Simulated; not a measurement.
# Li3Co: a trial structure relaxed, part 2 of 2

Aim: relax Li3Co from this start, TiAl3 (D0_22) type (I4/mmm, No. 139), and see where it ends.

DFT PBE, scalar-relativistic, plane waves, PAW. Earlier steps stand in the parts before.

## 4. The relaxation

input.yaml reads:

```yaml
crystal:
  lattice:
    - [-1.8792682671, 1.8792682671, 4.0273363743]
    - [1.8792682671, -1.8792682671, 4.0273363743]
    - [1.8792682671, 1.8792682671, -4.0273363743]
  atoms:
    - { symbol: Li, position: [0.5, 0.5, 0.0] }
    - { symbol: Li, position: [0.25, 0.75, 0.5] }
    - { symbol: Li, position: [0.75, 0.25, 0.5] }
    - { symbol: Co, position: [0.0, 0.0, 0.0], spin: 1.68 }
basis:
  ecutwfc: 420
kpoints:
  mp_grid: { grid: [18, 18, 18] }
hamiltonian:
  xc: pbe
scf:
  occupations: { method: gaussian, width: 0.1 }
output:
  forces: true
  stress: true
  eigenvalues: true
  populations: true
magnetization:
  spin_polarized: true
relax:
  adjacent_minimum: "off"
  f_tol: 0.01
  max_steps: 80
  cell: { stress_tol: 0.05 }
```

Command:

```
$ dft run input.yaml --threads 1 --pin off --max-ram 2560MiB --backend cpu --events-out ev --progress --plain --runs-dir out
```

The log of the run:

```text
Warning: RAYON_NUM_THREADS=1 ignored (pool sized by the plan → 1); use --threads N
Engine: dft, x86_64-unknown-linux-gnu
Pseudopotentials: kind: paw
Pseudopotential: Li, paw, valence charge 3, recommended cutoff 420 eV (normal), Li.paw
Pseudopotential: Co, paw, valence charge 17, recommended cutoff 420 eV (normal), Co.paw
Functional definition: PBE
  parameter kappa = 0.804
  parameter beta = 0.06672455060314922
  exchange = pbe_x(kappa = kappa, mu = beta*pi^2/3)
  correlation = pbe_c(beta = beta)
Crystal: 4 atoms, lattice volume = 56.893 Å³
Basis set: ecut = 420 eV, 1089 PW (Γ), exchange–correlation on 72×72×72 points (8 copies of the dense FFT grid, shifted against one another)
Bands: 18, of which v1, the nominal top of the filled ones, is band 13 counted from 1 (12 counted from 0)
Symmetry: 16 space group operations
Space group: I4/mmm (ITA 139), of the structure as read, at distance tolerance 3.8e-5 Å
Magnetic group: BNS 139.531 (UNI 1191), of the structure as read, at distance tolerance 3.8e-5 Å
k-points: 480 of 5832
Non-local potential: Li, projectors of the file, l = 0: 3, l = 1: 2, l = 2: 1
Non-local potential: Co, projectors of the file, l = 0: 3, l = 1: 2, l = 2: 3, l = 3: 1
PAW form: soft (Blöchl's): semilocal exchange-correlation on the pseudo side does not see the compensation charge
PAW one-centre angular grid: Li, 110 points (default); XC on 64 Gauss nodes
PAW one-centre angular grid: Co, 590 points (default); XC on 64 Gauss nodes
Initial density: superposition of atomic densities (chi_scale 0.1, normalization cell, long waves kept (reshape's long-wave potential 0.00 eV rms))
Starting moments: Σ|m| = 1.68 μB on 1 of 4 sites
Initial wavefunctions: pseudopotential atomic-orbital guess
Functional: x = pbe(κ = 0.804, μ = 0.2195149727645171), c = pbe(β = 0.06672455060314922)
iter 1 solved again at ethr=1.66e-3 eV; its pass at ethr=3.10e-3 eV (dr2=4.32e-1 eV) is discarded
SCF iter   1: F=—  HF=-5738.290881 eV  |F-HF|=—  |Δ(HF+E_count)|=         —  Δρ=2.54e-2 (↑1.04e-2 ↓2.54e-2)  dr2=4.29e-1  dr2_m=1.25e-1  M=1.621 μB ∫|m|=2.009 μB  β_m=0.30  ethr=1.66e-3  ⟨swp⟩=1.0  Hψ=94100  notcnv=0
Mixer restart at iter 1: flushing history
preconditioner: auto → Kerker (q_TF=auto, 2.394 Å⁻¹)  [metal: Δε(μ)=0.000 eV  Ē_g=4.541 eV  σ=0.100 eV  W_gap=0.00  n_scr=14 (ndim 8)  ℏωp=17.1 eV  f_vac=0.000  D(μ)=7.66/eV (n_scr^D=106)]
spin=Collinear: Kerker preconditioning applied to the charge; magnetization (m = ρ↑ − ρ↓) channel mixes plain (no charge-response kernel on spin).
SCF iter   2: F=—  HF=-5738.176995 eV  |F-HF|=—  |Δ(HF+E_count)|=   1.14e-1  Δρ=1.85e-2 (↑1.85e-2 ↓8.89e-3)  dr2=7.08e-2  dr2_m=5.75e-2  M=1.539 μB ∫|m|=2.018 μB  β_m=0.36  ethr=1.65e-3  ⟨swp⟩=2.3  Hψ=24552  notcnv=0
SCF iter   3: F=—  HF=-5738.569354 eV  |F-HF|=—  |Δ(HF+E_count)|=         —  Δρ=3.53e-2 (↑1.55e-2 ↓3.53e-2)  dr2=2.52e-1  dr2_m=3.02e-1  M=1.757 μB ∫|m|=2.302 μB  β_m=1.00  ethr=2.72e-4  ⟨swp⟩=2.0  Hψ=34131  notcnv=0  defer=305
Mixer restart at iter 3: flushing history
SCF iter   4: F=—  HF=-5738.605890 eV  |F-HF|=—  |Δ(HF+E_count)|=   3.65e-2  Δρ=6.44e-2 (↑1.86e-2 ↓6.44e-2)  dr2=2.66e0  dr2_m=2.97e-1  M=1.262 μB ∫|m|=1.940 μB  β_m=0.36  ethr=1.92e-4  ⟨swp⟩=2.7  Hψ=37227  notcnv=0  defer=308
SCF iter   5: F=—  HF=-5738.871619 eV  |F-HF|=—  |Δ(HF+E_count)|=   2.66e-1  Δρ=1.94e-2 (↑1.94e-2 ↓1.17e-2)  dr2=4.44e-2  dr2_m=1.13e-1  M=1.270 μB ∫|m|=2.016 μB  β_m=0.37  ethr=1.92e-4  ⟨swp⟩=3.3  Hψ=48570  notcnv=1  defer=329
SCF iter   6: F=—  HF=-5738.820526 eV  |F-HF|=—  |Δ(HF+E_count)|=   5.11e-2  Δρ=1.94e-2 (↑7.75e-3 ↓1.94e-2)  dr2=1.46e-1  dr2_m=9.09e-2  M=1.193 μB ∫|m|=1.953 μB  β_m=0.31  ethr=1.71e-4  ⟨swp⟩=2.0  Hψ=40556  notcnv=0  defer=430
SCF iter   7: F=—  HF=-5738.862859 eV  |F-HF|=—  |Δ(HF+E_count)|=   4.23e-2  Δρ=1.05e-2 (↑1.05e-2 ↓3.58e-3)  dr2=2.25e-2  dr2_m=1.86e-2  M=1.119 μB ∫|m|=1.929 μB  β_m=0.84  ethr=1.71e-4  ⟨swp⟩=2.4  Hψ=29887  notcnv=0  defer=430
SCF iter   8: F=—  HF=-5738.850002 eV  |F-HF|=—  |Δ(HF+E_count)|=   1.29e-2  Δρ=2.65e-3 (↑7.10e-4 ↓2.65e-3)  dr2=3.56e-3  dr2_m=5.43e-4  M=1.081 μB ∫|m|=1.928 μB  β_m=0.77  ethr=8.66e-5  ⟨swp⟩=2.2  Hψ=38999  notcnv=0  defer=441
SCF iter   9: F=—  HF=-5738.849330 eV  |F-HF|=—  |Δ(HF+E_count)|=   6.72e-4  Δρ=1.01e-3 (↑7.33e-4 ↓1.01e-3)  dr2=1.50e-3  dr2_m=2.50e-5  M=1.074 μB ∫|m|=1.923 μB  β_m=0.89  ethr=1.37e-5  ⟨swp⟩=2.1  Hψ=25753  notcnv=0  defer=441
SCF iter  10: F=—  HF=-5738.849502 eV  |F-HF|=—  |Δ(HF+E_count)|=   1.72e-4  Δρ=4.22e-4 (↑5.06e-5 ↓4.22e-4)  dr2=5.84e-5  dr2_m=2.47e-5  M=1.068 μB ∫|m|=1.928 μB  β_m=0.94  ethr=5.77e-6  ⟨swp⟩=2.0  Hψ=22937  notcnv=0  defer=441
SCF iter  11: F=—  HF=-5738.849504 eV  |F-HF|=—  |Δ(HF+E_count)|=   2.55e-6  Δρ=1.49e-4 (↑6.33e-5 ↓1.49e-4)  dr2=1.46e-5  dr2_m=1.26e-6  M=1.066 μB ∫|m|=1.929 μB  β_m=0.97  ethr=2.25e-7  ⟨swp⟩=1.6  Hψ=19069  notcnv=0  defer=441
SCF iter  12: F=—  HF=-5738.849505 eV  |F-HF|=—  |Δ(HF+E_count)|=   9.58e-7  Δρ=7.08e-5 (↑3.93e-5 ↓7.08e-5)  dr2=5.10e-6  dr2_m=1.79e-7  M=1.065 μB ∫|m|=1.929 μB  β_m=0.99  ethr=5.62e-8  ⟨swp⟩=1.1  Hψ=17348  notcnv=0  defer=441
SCF iter  13: F=—  HF=-5738.849505 eV  |F-HF|=—  |Δ(HF+E_count)|=   4.20e-8  Δρ=5.46e-5 (↑1.66e-5 ↓5.46e-5)  dr2=2.40e-6  dr2_m=2.03e-7  M=1.064 μB ∫|m|=1.929 μB  β_m=0.99  ethr=1.96e-8  ⟨swp⟩=1.0  Hψ=17310  notcnv=0  defer=441
SCF iter  14: F=—  HF=-5738.849505 eV  |F-HF|=—  |Δ(HF+E_count)|=   2.32e-8  Δρ=7.13e-6 (↑1.22e-6 ↓7.13e-6)  dr2=1.97e-8  dr2_m=8.57e-9  M=1.064 μB ∫|m|=1.929 μB  β_m=1.00  ethr=9.23e-9  ⟨swp⟩=2.0  Hψ=21621  notcnv=0  defer=441
SCF iter  15: F=-5738.849505 eV  HF=-5738.849505 eV  |F-HF|=3.03e-8  |Δ(HF+E_count)|=   6.81e-9  Δρ=7.71e-6 (↑1.09e-6 ↓7.71e-6)  dr2=3.63e-8  dr2_m=5.98e-9  M=1.064 μB ∫|m|=1.929 μB  ethr=7.60e-11  ⟨swp⟩=4.0  Hψ=57963  notcnv=0
SCF 1 converged in 15 iterations: F = -5738.849505 eV  dr2 = 3.63e-8
relax step   1: F+E_penalty+E_count = -5738.84950539 eV  Δ(F+E_penalty+E_count) = +0.000e0 eV  max|allowed force component| = 2.602e-18 eV/Å  Δτ_max = 0.0000 Å  P = -0.053 GPa  Ω = 56.893 Å³  (15 SCF iters, dr2 threshold 1.00e-7 eV, accepted)
[... from here on, the SCF cycles and remarks between the steps are left out ...]
relax step   2: F+E_penalty+E_count = -5738.84966717 eV  Δ(F+E_penalty+E_count) = -1.618e-4 eV  max|allowed force component| = 1.843e-18 eV/Å  Δτ_max = 0.0000 Å  P = -0.016 GPa  Ω = 56.806 Å³  energy of the carried Pulay correction = +1.742e-5 eV  (7 SCF iters, dr2 threshold 8.55e-8 eV, accepted)
relax step   3: F+E_penalty+E_count = -5738.86910051 eV  Δ(F+E_penalty+E_count) = -1.943e-2 eV  max|allowed force component| = 3.036e-18 eV/Å  Δτ_max = 0.0000 Å  P = +0.353 GPa  Ω = 56.649 Å³  energy of the carried Pulay correction = +4.774e-5 eV  (62 SCF iters, dr2 threshold 4.52e-8 eV, accepted)
relax step   4: F+E_penalty+E_count = -5738.89162526 eV  Δ(F+E_penalty+E_count) = -2.252e-2 eV  max|allowed force component| = 1.301e-18 eV/Å  Δτ_max = 0.0000 Å  P = +0.159 GPa  Ω = 57.027 Å³  energy of the carried Pulay correction = -3.388e-5 eV  (9 SCF iters, dr2 threshold 4.00e-7 eV, accepted)
relax step   5: F+E_penalty+E_count = -5738.89367198 eV  Δ(F+E_penalty+E_count) = -2.047e-3 eV  max|allowed force component| = 4.337e-19 eV/Å  Δτ_max = 0.0000 Å  P = +0.005 GPa  Ω = 57.291 Å³  energy of the carried Pulay correction = -8.892e-5 eV  (8 SCF iters, dr2 threshold 2.57e-7 eV, accepted)
relax step   6: F+E_penalty+E_count = -5738.89379051 eV  Δ(F+E_penalty+E_count) = -1.185e-4 eV  max|allowed force component| = 2.602e-18 eV/Å  Δτ_max = 0.0000 Å  P = +0.010 GPa  Ω = 57.266 Å³  energy of the carried Pulay correction = -8.431e-5 eV  (9 SCF iters, dr2 threshold 1.21e-8 eV, accepted)
relax step   7: F+E_penalty+E_count = -5738.89499878 eV  Δ(F+E_penalty+E_count) = -1.208e-3 eV  max|allowed force component| = 2.602e-18 eV/Å  Δτ_max = 0.0000 Å  P = +0.079 GPa  Ω = 57.266 Å³  stress off target by 1.11e-1 GPa  SCF on the basis re-selected at this cell (its energy is not comparable with the rows above)  (12 SCF iters)
relax step   8: F+E_penalty+E_count = -5738.89509448 eV  Δ(F+E_penalty+E_count) = -9.570e-5 eV  max|allowed force component| = 2.168e-18 eV/Å  Δτ_max = 0.0000 Å  P = +0.026 GPa  Ω = 57.380 Å³  energy of the carried Pulay correction = -2.524e-5 eV  (7 SCF iters, dr2 threshold 3.07e-8 eV, accepted)
relax step   9: F+E_penalty+E_count = -5738.89509942 eV  Δ(F+E_penalty+E_count) = -4.941e-6 eV  max|allowed force component| = 1.301e-18 eV/Å  Δτ_max = 0.0000 Å  P = +0.001 GPa  Ω = 57.435 Å³  energy of the carried Pulay correction = -3.752e-5 eV  (10 SCF iters, accepted)
relax step  10: F+E_penalty+E_count = -5738.89513841 eV  Δ(F+E_penalty+E_count) = -3.899e-5 eV  max|allowed force component| = 1.301e-18 eV/Å  Δτ_max = 0.0000 Å  P = -0.000 GPa  Ω = 57.435 Å³  stress off target by 2.00e-3 GPa  SCF on the basis re-selected at this cell (its energy is not comparable with the rows above)  (8 SCF iters)
basis re-selected at this cell: Δ(F+E_penalty+E_count) = -3.899e-5 eV, ΔP = -0.001 GPa vs the last step (what re-selecting the basis moved, of the pressure what is left beyond the Pulay correction that the steps carried, after the strain that the cell walked since its last selection, with what the two solves' SCF thresholds leave and, on support functions, any second-order correction that the steps lacked; it is no measure of the basis error at this ecutwfc). This SCF's stress stands 2.00e-3 GPa from its target on what of the cell is left free (relax.cell.stress_tol is 5.00e-2 GPa) and its largest allowed force component is 1.30e-18 eV/Å (relax.f_tol is 1.00e-2 eV/Å): within both
SCF converged after 8 iterations
Magnetization: 1.1478 μB (13.5739 up, 12.4261 down)
Absolute magnetization: 1.9878 μB (∫|ρ↑−ρ↓|, with the PAW one-centre terms)
Spin contamination: 0.2607 ħ² per cell (⟨S²⟩ above its minimum at these occupations)
Per-site moments (μB) at R_I (Å): [(-0.08141672169716326, 1.1122567735718636), (-0.05975254459608903, 1.1122567735718636), (-0.05975254459608908, 1.1122567735718636), (1.5470240255037413, 1.1122567735718636)]
Free energy (F): -5738.895138 eV
Harris-Foulkes:  -5738.895138 eV  (|F-HF|=2.73e-12)
Internal energy: -5738.877662 eV  (E = F + TS)
E sigma→0 (E₀):  -5738.886400 eV
Entropy (-TS):   -0.017476 eV (-4.369 meV/atom)
Fermi energy:    4.695772 eV
--- Per-component energies (eV) ---
  E_band       = -700.883925
  E_kinetic    = 518.735986
  E_local      = -4735.259182  (includes V_loc(G=0)·N_el)
  E_nonlocal   = 363.546330
  E_hartree    = 1966.167724
  E_xc         = -187.943830
  E_vxc        = -242.192918  (∫ρ·V_xc dr)
  E_paw        = -1584.729367  (= ΣΔE_a)
  E_vpaw       = -538.049465  (= ΣTr[D̂ρ^β])
  E_aug_tail   = -0.000010  (compensation charges beyond the density's cutoff)
  E_ewald      = -2079.395313
  E_smearing   = -0.017476  (= −TS)
  E_closure    = 0.000000  (closes the sum)
  Σ components = -5738.895138   (vs F -5738.895138, Δ=0.00e0)
--- Forces (eV/Å), atoms counted from 1 ---
  atom   1  Li     0.00000000     0.00000000     0.00000000
  atom   2  Li     0.00000000     0.00000000     0.00000000
  atom   3  Li    -0.00000000     0.00000000     0.00000000
  atom   4  Co     0.00000000     0.00000000     0.00000000
  max |Σ_I F_I| component: 1.73e-18 eV/Å
--- Stress (GPa, compression-positive) ---
        0.000621       0.000000       0.000000
        0.000000       0.000621       0.000000
       -0.000000      -0.000000      -0.001999
  P = ⅓ Tr σ = -0.0003 GPa (-0.003 kbar)
--- Band table (eV; the first three rows and the last of 960) ---
  k-point 0 ↑: bands = ["-90.3555", "-53.7838", "-53.5985", "-53.5985", "-40.8050", "-40.7073", "-40.6870", "0.0655", "2.6916", "2.7045", "3.2123", "3.2123", "3.5763", "8.0191", "9.5477", "9.5477", "10.1893", "10.1893"]
  k-point 1 ↑: bands = ["-90.3555", "-53.7838", "-53.5985", "-53.5985", "-40.8045", "-40.7072", "-40.6875", "0.1095", "2.6946", "2.7118", "3.2077", "3.2103", "3.5627", "8.0791", "9.1417", "9.2032", "9.4885", "10.2002"]
  k-point 2 ↑: bands = ["-90.3555", "-53.7838", "-53.5985", "-53.5985", "-40.8032", "-40.7070", "-40.6889", "0.2411", "2.7033", "2.7342", "3.1967", "3.2044", "3.5249", "8.0855", "8.4036", "8.5123", "9.3321", "10.2310"]
  k-point 479 ↓: bands = ["-88.5939", "-51.9850", "-51.9086", "-51.9086", "-40.8364", "-40.7563", "-40.7233", "1.4477", "2.8457", "4.4847", "4.4847", "4.5060", "4.6483", "5.0119", "6.3694", "6.3694", "10.6560", "12.2554"]
--- Relaxed structure (8 steps of the walk, 8 accepted, 2 SCFs on fresh bases) ---
  F+E_penalty+E_count = -5738.89513841 eV   max|allowed force component| = 1.301e-18 eV/Å   (the final SCF, on the basis selected at the relaxed cell)
  cell:  # Å, volume = 57.4347 Å³
    - [-1.9812524167652747, 1.9812524167652747, 3.657925244520541]
    - [1.9812524167652747, -1.9812524167652747, 3.657925244520541]
    - [1.9812524167652747, 1.9812524167652747, -3.657925244520541]
  atoms:
    - { symbol: Li, position: [0.5, 0.5, 7.692349595709209e-34] }
    - { symbol: Li, position: [0.25000000000000006, 0.75, 0.5] }
    - { symbol: Li, position: [0.75, 0.25000000000000006, 0.5] }
    - { symbol: Co, position: [-1.2825733839762573e-34, 3.090967448292838e-34, 1.8434924972630833e-34] }
--- Löwdin populations: 4 sites ---
  site symbol       q [e]    m [muB]
     0     Li      2.7649    -0.0907
     1     Li      2.8000    -0.0742
     2     Li      2.8000    -0.0742
     3     Co     17.1141     1.5898
  spilling = 0.020039 (of n_electrons = 26.000000)
```

Wall time 18 min (1 thread of Intel Xeon Platinum 8488C (Sapphire Rapids), shared host); peak memory 2.3 GiB.

The steps of the relaxation:

```
step  E - E(step 1) (eV/cell)  largest force component (eV/Å)  pressure (GPa)  volume (Å³)
   1                   0.0000                          0.0000           -0.05        56.89
   2                  -0.0002                          0.0000           -0.02        56.81
   3                  -0.0196                          0.0000            0.35        56.65
   4                  -0.0421                          0.0000            0.16        57.03
   5                  -0.0442                          0.0000            0.00        57.29
   6                  -0.0443                          0.0000            0.01        57.27
   7                  -0.0455                          0.0000            0.08        57.27
   8                  -0.0456                          0.0000            0.03        57.38
   9                  -0.0456                          0.0000            0.00        57.43
  10                  -0.0456                          0.0000            0.00        57.43
```

Step 1 is the start. Steps 7, 10 each repeat the geometry before them on a plane-wave basis chosen anew, so the energy can jump there without any move.

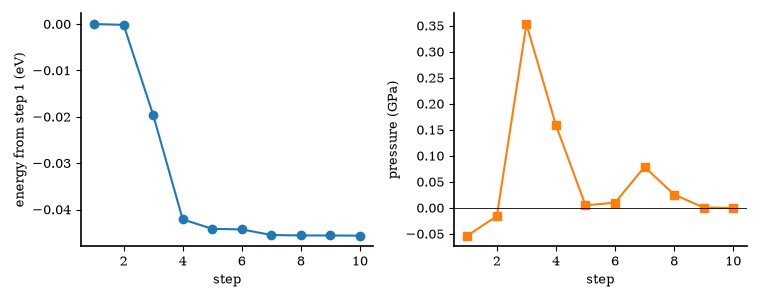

Energy and pressure along the relaxation.

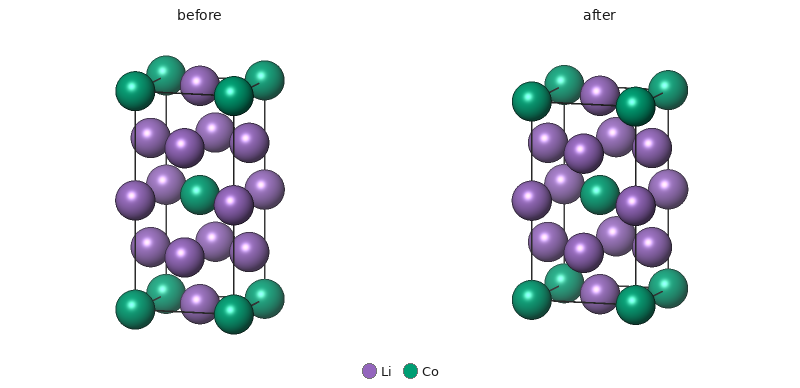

The structure before (left) and after (right) the relaxation, drawn at the same scale.

Lengths and angles in the start's conventional setting:

|  | before | after | change |
| --- | --- | --- | --- |
| a (Å) | 3.759 | 3.963 | +5.4 % |
| b (Å) | 3.759 | 3.963 | +5.4 % |
| c (Å) | 8.055 | 7.316 | -9.2 % |
| volume (Å³/atom) | 14.22 | 14.36 | +1.0 % |
| shortest distance (Å) | 2.658 | 2.696 | +1.5 % |
| space group (0.01 Å) | I4/mmm | I4/mmm | same |

Forces and stress were held to the start's 16 operations: a distortion of lower symmetry was not tested.

By site:

```csv
atom,moment in the atom's sphere (μB),Löwdin electrons
Li1,-0.08,2.76
Li2,-0.06,2.80
Li3,-0.06,2.80
Co4,1.55,17.11
```

The Löwdin counts miss 0.52 of the 26 electrons, which the atomic orbitals do not span, so they are no charges.

## 5. Changing settings: ecutwfc 250 eV, dr2_threshold 1.0e-06

input.yaml reads:

```yaml
crystal:
  lattice:
    - [-1.9812524168, 1.9812524168, 3.6579252445]
    - [1.9812524168, -1.9812524168, 3.6579252445]
    - [1.9812524168, 1.9812524168, -3.6579252445]
  atoms:
    - { symbol: Li, position: [0.5, 0.5, 0.0] }
    - { symbol: Li, position: [0.25, 0.75, 0.5] }
    - { symbol: Li, position: [0.75, 0.25, 0.5] }
    - { symbol: Co, position: [0.0, 0.0, 0.0], spin: 1.68 }
basis:
  ecutwfc: "250 eV"
kpoints:
  mp_grid: { grid: [18, 18, 18] }
hamiltonian:
  xc: pbe
scf:
  occupations: { method: gaussian, width: 0.1 }
  convergence: { dr2_threshold: 1.0e-06 }
output:
  forces: true
  eigenvalues: true
  stress: true
magnetization:
  spin_polarized: true
```

Command:

```
$ dft run input.yaml --threads 1 --pin off --max-ram 2560MiB --backend cpu --events-out ev --progress --plain --runs-dir out
```

The log of the run, shortened:

```text
Warning: basis.ecutwfc = 250 eV is below the records' recommended 420 eV, and the density's cutoff is lower with it unless basis.ecutrho_ratio is high enough to keep the records' density cutoff: compare with a run at a higher cutoff
Warning: scf.convergence.dr2_threshold = 1e-6 eV is looser than this run's default, which is 1e-7 eV or tighter. The error in the forces grows as the threshold's square root, so leave the key out unless less accurate forces are enough
Warning: output.stress: scf.convergence.dr2_threshold = 1e-6 eV is looser than the 4e-10 eV advised for a printed stress (1e-10 eV for each atom of the cell: 4). What an SCF threshold leaves in a stress goes as its square root, and in the free energy as the threshold itself, and one [...]
Warning: RAYON_NUM_THREADS=1 ignored (pool sized by the plan → 1); use --threads N
[...]
[... 4 set-up lines as earlier in the session ...]
[...]
Crystal: 4 atoms, lattice volume = 57.435 Å³
[...]
SCF converged after 13 iterations
Magnetization: 1.0416 μB (13.5208 up, 12.4792 down)
Absolute magnetization: 1.8708 μB (∫|ρ↑−ρ↓|, with the PAW one-centre terms)
Spin contamination: 0.2520 ħ² per cell (⟨S²⟩ above its minimum at these occupations)
Per-site moments (μB) at R_I (Å): [(-0.078637417183908, 1.112256773579515), (-0.05898675025805343, 1.112256773579515), (-0.05898675025805343, 1.112256773579515), (1.4401516157153724, 1.112256773579515)]
Free energy (F): -5734.976983 eV
[...]
E sigma→0 (E₀):  -5734.968347 eV
Entropy (-TS):   -0.017273 eV (-4.318 meV/atom)
Fermi energy:    4.626188 eV
[...]
--- Forces (eV/Å), atoms counted from 1 ---
  atom   1  Li     0.00000000     0.00000000     0.00000000
  atom   2  Li    -0.00000000    -0.00000000     0.00000000
  atom   3  Li    -0.00000000    -0.00000000     0.00000000
  atom   4  Co     0.00000000     0.00000000    -0.00000000
[...]
--- Stress (GPa, compression-positive) ---
       -0.100232       0.000000      -0.000000
        0.000000      -0.100232       0.000000
        0.000000      -0.000000      -0.372261
  P = ⅓ Tr σ = -0.1909 GPa (-1.909 kbar)
--- Band table (eV; the first three rows and the last of 960) ---
  k-point 0 ↑: bands = ["-90.5578", "-54.2085", "-54.0640", "-54.0640", "-40.9903", "-40.8903", "-40.8700", "0.1298", "2.7342", "2.7420", "3.2951", "3.2951", "3.5522", "8.0198", "9.5922", "9.5922", "10.0940", "10.0940"]
[...]
```

Run time: 1.9 min. Hardware: 1 thread of Intel Xeon Platinum 8488C (Sapphire Rapids), shared host; peak memory 1.3 GiB.

| run | ending | energy change | pressure (GPa) | gap (eV) | abs. moment (μB) | force (eV/Å) | cycles | time |
| --- | --- | --- | --- | --- | --- | --- | --- | --- |
| step 4 | converged | 0 | 0.0 | 0.00 | 1.99 | 0.00 | - | 18 min |
| variant | converged | +979.5 meV/atom | -0.2 | 0.00 | 1.87 | 0.00 | 13 | 1.9 min |

Changing the cutoff and convergence setting moves the energy by +979.5 meV/atom, and the absolute moment goes from 1.99 to 1.87 μB. The lower cutoff gives the higher energy: the smaller basis describes the state less well. The log warns that the cutoff is under what these potentials recommend, so the shift is basis error. The variant is not converged in its settings.

## 6. Results

The summary covers parts 1 to 2. Changes of volume or cell count from the first structure of part 1.

Formation energies count from the elements, computed with the same settings in runs not shown here.

| quantity | value |
| --- | --- |
| cell (conventional) | a = 3.963 Å, b = 3.963 Å, c = 7.316 Å, α = 90.00°, β = 90.00°, γ = 90.00° |
| space group | I4/mmm (No. 139) |
| volume | 14.36 Å³/atom |
| gap on the mesh | none (metal) |
| formation energy from the elements | +0.331 eV/atom |
| largest moment | 1.55 μB |

The space group stayed I4/mmm, and from the first guess the volume went from 11.65 to 14.36 Å³/atom. The formation energy of +0.33 eV/atom is positive, so the elements lie lower than this structure; another structure of the compound can lie lower.
